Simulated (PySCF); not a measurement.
**NMR shielding calculation, with input and output: C22H12Si22**

- system: C22H12Si22 ((3,3) SiC nanotube piece)
- method: GIAO KT3/pcSseg-1 NMR shielding, non-relativistic, gas phase (PySCF 2.14.0)

The geometry comes from this level: GFN2-xTB. Figures and captions count atoms from 1; the log counts them from 0 in places.

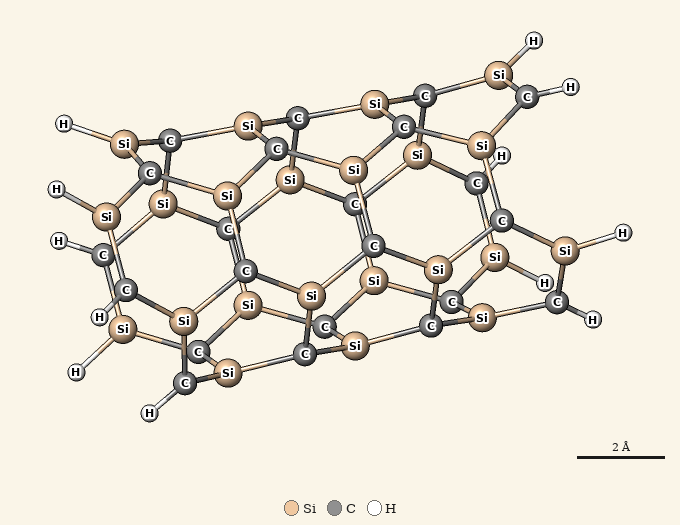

Fig. 1: The structure (ball-and-stick view, seen at a tilt).

**Summary**

```csv
quantity,value
outcome,converged
total energy,−7279.028391 hartree
HOMO,−4.79 eV
LUMO,−3.21 eV
dipole moment,1.33 D
"isotropic shielding, Si",235.4 to 281.0 ppm
"isotropic shielding, C",71.9 to 106.0 ppm
"isotropic shielding, H",24.3 to 27.4 ppm
hardware,"8 CPU threads, shared host"
wall time,51 s (CPU time 4.7 min)
peak memory,4.2 GiB
```

**Input file**
```
{"job": {"kind": "nmr", "xc": "KT3", "basis": "pcSseg-1", "pop": false}, "charge": 0, "multiplicity": 1}
Si     2.628244    -0.001814    -6.012702
C      2.084129     1.701097    -6.013825
Si     1.115479     2.267616    -4.550141
C     -0.560671     2.946964    -4.395390
C     -2.715839     0.987112    -2.892025
Si    -2.824788    -0.041535    -4.403585
C     -2.175419    -1.716007    -4.435083
C      0.410660    -2.922411    -2.887270
Si     1.374384    -2.518574    -4.391130
C      2.430349    -1.039610    -4.507628
Si     2.423231    -0.058245    -2.904301
C      1.857704     1.682096    -2.942509
Si     1.145834     2.264908    -1.340945
C     -0.646679     2.743981    -1.288754
Si    -1.474150     2.386947    -2.915929
C     -2.739529     0.950054     0.302499
Si    -2.711475     0.022525    -1.298697
C     -2.086581    -1.726904    -1.309089
Si    -1.350188    -2.291790    -2.906400
C      0.399297    -2.872832     0.307819
Si     1.245630    -2.442635    -1.277619
C      2.449770    -1.029828    -1.329356
Si     2.494688    -0.054966     0.252013
C      1.961927     1.722245     0.235190
Si     1.210663     2.249354     1.840397
C     -0.594612     2.659550     1.904189
Si    -1.466996     2.322066     0.306619
C     -2.730985     0.947604     3.495133
Si    -2.738153    -0.002577     1.886716
C     -2.124578    -1.753425     1.896743
Si    -1.380810    -2.300029     0.299351
C      0.401693    -2.819057     3.492976
Si     1.239719    -2.378270     1.885192
C      2.441477    -0.969321     1.858589
Si     2.544520    -0.026757     3.452355
C      2.069036     1.764972     3.425859
Si     1.295113     2.444339     4.945970
C     -0.470177     2.752022     5.012369
Si    -1.410340     2.255134     3.516987
Si    -2.905259    -0.096939     4.993818
C     -2.301845    -1.786653     5.004986
Si    -1.383721    -2.305114     3.505059
Si     1.396095    -2.424756     4.985794
C      2.564727    -1.064641     4.965334
H      3.276082    -0.610120    -7.191492
H      2.140908     2.311677    -6.903808
H     -1.085534     3.262967    -5.286961
H     -3.445443     0.501700    -5.629043
H     -2.220886    -2.338567    -5.316590
H      1.305230    -3.398047    -5.580100
H      2.140005     2.733953     6.122443
H     -0.966851     3.107979     5.902491
H     -3.552553     0.459527     6.199214
H     -2.353403    -2.415366     5.881476
H      1.237027    -3.244496     6.204414
H      3.139109    -0.780161     5.834412
```

The first line tells a small driver script what to run in PySCF; the rest is the geometry in Å.

Run as:
```bash
OMP_NUM_THREADS=8 python <driver script> task.json out
```

**Output**
```
start: PBE on a coarse grid of 62332 points
cycle   1  E = -7207.6348815430  dE =  7.259e+00  |g| = 2.463e+00  |ddm| = 9.714e+00
cycle   2  E = -7200.8297901496  dE =  6.805e+00  |g| = 4.780e+00  |ddm| = 8.950e+00
cycle   3  E = -7208.9795439789  dE = -8.150e+00  |g| = 8.996e-01  |ddm| = 7.854e+00
cycle   4  E = -7209.1361339156  dE = -1.566e-01  |g| = 7.236e-01  |ddm| = 2.440e+00
cycle   5  E = -7209.2843494261  dE = -1.482e-01  |g| = 3.373e-01  |ddm| = 1.218e+00
cycle   6  E = -7209.3187108346  dE = -3.436e-02  |g| = 1.080e-01  |ddm| = 5.932e-01
cycle   7  E = -7209.3199270746  dE = -1.216e-03  |g| = 9.146e-02  |ddm| = 2.630e-01
cycle   8  E = -7209.3226873142  dE = -2.760e-03  |g| = 1.998e-02  |ddm| = 1.397e-01
cycle   9  E = -7209.3227774469  dE = -9.013e-05  |g| = 1.245e-02  |ddm| = 3.931e-02
cycle  10  E = -7209.3228169868  dE = -3.954e-05  |g| = 4.331e-03  |ddm| = 1.871e-02
final grid: 502553 points
cycle  11  E = -7279.0110746403  dE = -1.616e-01  |g| = 5.692e-01  |ddm| = 1.125e+00
cycle  12  E = -7279.0194945290  dE = -8.420e-03  |g| = 2.942e-01  |ddm| = 5.355e-01
cycle  13  E = -7279.0185910952  dE =  9.034e-04  |g| = 1.743e-01  |ddm| = 5.217e-01
cycle  14  E = -7279.0277010394  dE = -9.110e-03  |g| = 4.508e-02  |ddm| = 3.043e-01
cycle  15  E = -7279.0283784608  dE = -6.774e-04  |g| = 5.443e-03  |ddm| = 6.778e-02
cycle  16  E = -7279.0283828834  dE = -4.423e-06  |g| = 4.612e-03  |ddm| = 1.327e-02
cycle  17  E = -7279.0283892562  dE = -6.373e-06  |g| = 1.397e-03  |ddm| = 8.088e-03
cycle  18  E = -7279.0283833702  dE =  5.886e-06  |g| = 8.018e-04  |ddm| = 2.764e-03
cycle  19  E = -7279.0283892826  dE = -5.912e-06  |g| = 2.217e-04  |ddm| = 1.326e-03
cycle  20  E = -7279.0283912683  dE = -1.986e-06  |g| = 1.124e-04  |ddm| = 4.345e-04
cycle  21  E = -7279.0283912942  dE = -2.590e-08  |g| = 4.443e-05  |ddm| = 1.907e-04
converged SCF energy = -7279.0283912942

GIAO shielding tensors (ppm)
atom      isotropic    diamagn.    paramagn.     s11        s22        s33       span
  0 Si     281.050     886.844    -605.794    138.018    329.157    375.975    237.957
  1 C       92.296     268.997    -176.701      4.939    106.980    164.968    160.029
  2 Si     256.685     897.975    -641.290    162.053    254.160    353.842    191.789
  3 C      106.046     275.764    -169.717     44.923    109.865    163.351    118.429
  4 C       93.764     295.481    -201.717     57.344     73.756    150.192     92.848
  5 Si     263.833     892.651    -628.818    120.136    301.415    369.949    249.813
  6 C       94.185     276.279    -182.094      8.117    117.093    157.345    149.228
  7 C       95.595     296.341    -200.746     63.002     69.107    154.677     91.675
  8 Si     250.255     893.239    -642.984    106.172    274.799    369.794    263.622
  9 C       83.818     292.108    -208.290     24.178     73.352    153.925    129.748
 10 Si     254.472     905.283    -650.811    184.395    219.383    359.639    175.245
 11 C       82.427     298.494    -216.066     50.751     56.807    139.725     88.974
 12 Si     258.523     907.359    -648.835    197.780    223.393    354.397    156.617
 13 C       71.923     301.500    -229.577     37.720     40.212    137.838    100.118
 14 Si     235.359     901.280    -665.922    148.614    204.743    352.719    204.106
 15 C      100.407     302.886    -202.478     64.943     81.085    155.194     90.250
 16 Si     251.952     905.918    -653.966    183.141    214.738    357.978    174.837
 17 C       88.198     301.568    -213.370     49.772     65.897    148.926     99.153
 18 Si     258.815     901.076    -642.261    185.936    232.978    357.530    171.594
 19 C       98.404     302.741    -204.337     59.986     77.226    158.001     98.015
 20 Si     254.834     906.408    -651.573    182.612    216.436    365.455    182.843
 21 C       88.675     303.682    -215.007     49.357     69.931    146.735     97.378
 22 Si     252.035     908.189    -656.154    188.137    209.986    357.982    169.845
 23 C      101.371     303.117    -201.746     71.797     76.611    155.706     83.909
 24 Si     257.029     905.957    -648.928    197.387    213.227    360.474    163.087
 25 C       77.489     301.171    -223.682     38.693     48.666    145.108    106.415
 26 Si     252.053     907.431    -655.378    167.958    215.385    372.817    204.859
 27 C       96.795     293.924    -197.129     62.282     77.515    150.588     88.306
 28 Si     254.613     905.455    -650.842    186.925    217.601    359.312    172.387
 29 C       83.816     301.071    -217.254     48.128     60.190    143.132     95.004
 30 Si     262.122     907.308    -645.186    193.314    224.085    368.967    175.653
 31 C       97.803     294.387    -196.584     61.414     78.730    153.264     91.849
 32 Si     250.880     905.811    -654.931    179.259    211.923    361.459    182.200
 33 C       76.327     301.476    -225.148     37.410     53.479    138.093    100.683
 34 Si     247.645     900.529    -652.884    183.915    199.233    359.788    175.874
 35 C      100.129     293.226    -193.096     64.055     82.151    154.183     90.128
 36 Si     267.566     890.850    -623.285    122.335    310.369    369.993    247.658
 37 C       89.918     274.435    -184.517      2.791    111.259    155.703    152.913
 38 Si     246.356     900.230    -653.874    182.147    199.254    357.666    175.518
 39 Si     266.218     890.511    -624.293    121.948    305.590    371.117    249.168
 40 C       90.933     274.450    -183.517      3.955    112.414    156.430    152.474
 41 Si     244.931     900.000    -655.068    184.613    194.952    355.228    170.615
 42 Si     268.243     890.866    -622.624    124.589    309.100    371.040    246.451
 43 C       90.697     274.702    -184.005      2.444    112.492    157.156    154.712
 44 H       24.707      25.519      -0.812     21.106     22.112     30.902      9.796
 45 H       26.176      24.673       1.503     24.201     25.478     28.849      4.648
 46 H       27.369      31.688      -4.319     24.228     26.354     31.525      7.297
 47 H       24.708      30.275      -5.567     21.472     22.275     30.375      8.903
 48 H       26.186      32.041      -5.856     24.526     25.590     28.442      3.916
 49 H       24.325      30.729      -6.404     20.815     22.303     29.857      9.042
 50 H       24.717      28.774      -4.057     21.124     22.258     30.770      9.646
 51 H       26.012      29.651      -3.639     24.020     25.385     28.631      4.612
 52 H       24.736      28.380      -3.644     21.199     22.194     30.814      9.615
 53 H       26.149      29.532      -3.383     24.029     25.596     28.822      4.793
 54 H       24.706      28.669      -3.962     21.178     22.152     30.790      9.613
 55 H       26.048      30.066      -4.019     24.009     25.583     28.551      4.542
```

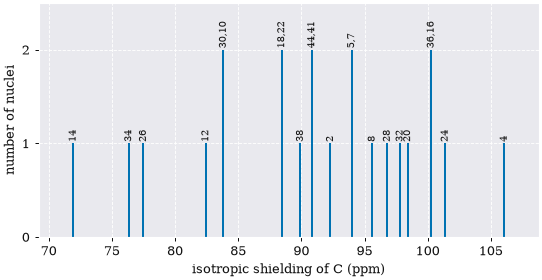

Fig. 2: Isotropic shieldings of the carbon nuclei in this fixed geometry, labelled by atom number; shielding grows to the right, so chemical shift grows to the left. The least shielded is C14 (71.9 ppm), the most shielded C4 (106.0 ppm).

Hardware: 8 threads of Arm Neoverse V2. The machine was shared with other jobs.
